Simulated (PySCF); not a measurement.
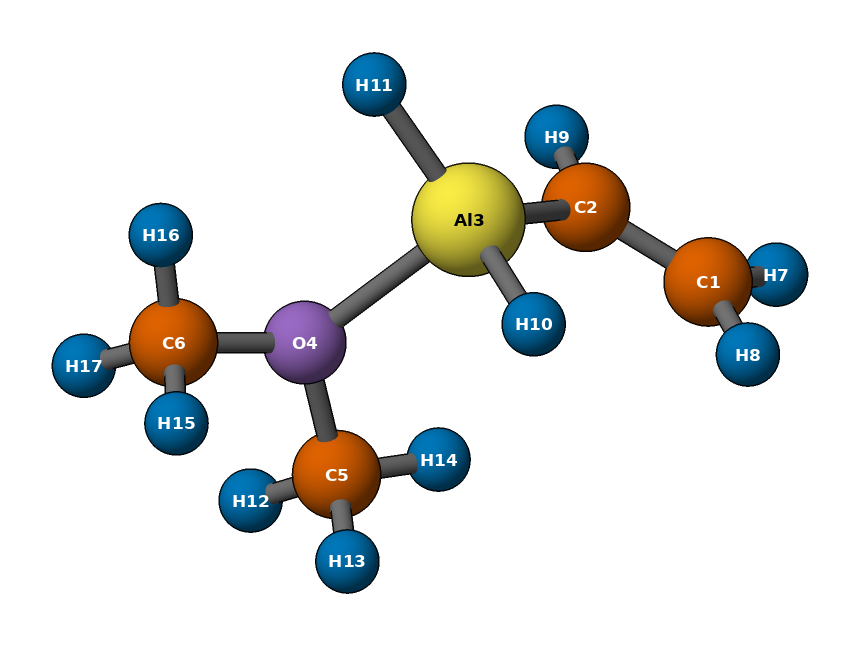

The geometry was computed by an optimisation with PBE0-D3(BJ)/def2-SVP. No frequency run is at hand to confirm it as a minimum. Properties computed with GIAO B3LYP/pcSseg-1 NMR shielding, non-relativistic, gas phase (PySCF 2.14.0). Principal shieldings σ11 ≤ σ22 ≤ σ33, span Ω = σ33 − σ11, skew κ = 3(σiso − σ22)/Ω.

Give the shielding tensors of the Al atoms.

| atom | σ11 | σ22 | σ33 | σiso | Ω | κ |
| --- | --- | --- | --- | --- | --- | --- |
| Al3 | 380.9 | 389.1 | 418.7 | 396.2 | 37.9 | 0.57 |

Shieldings and span in ppm.

Run time: the B3LYP/pcSseg-1 NMR shielding run behind this (17 atoms in its input) took 12 s of wall time on one thread (processor not recorded).
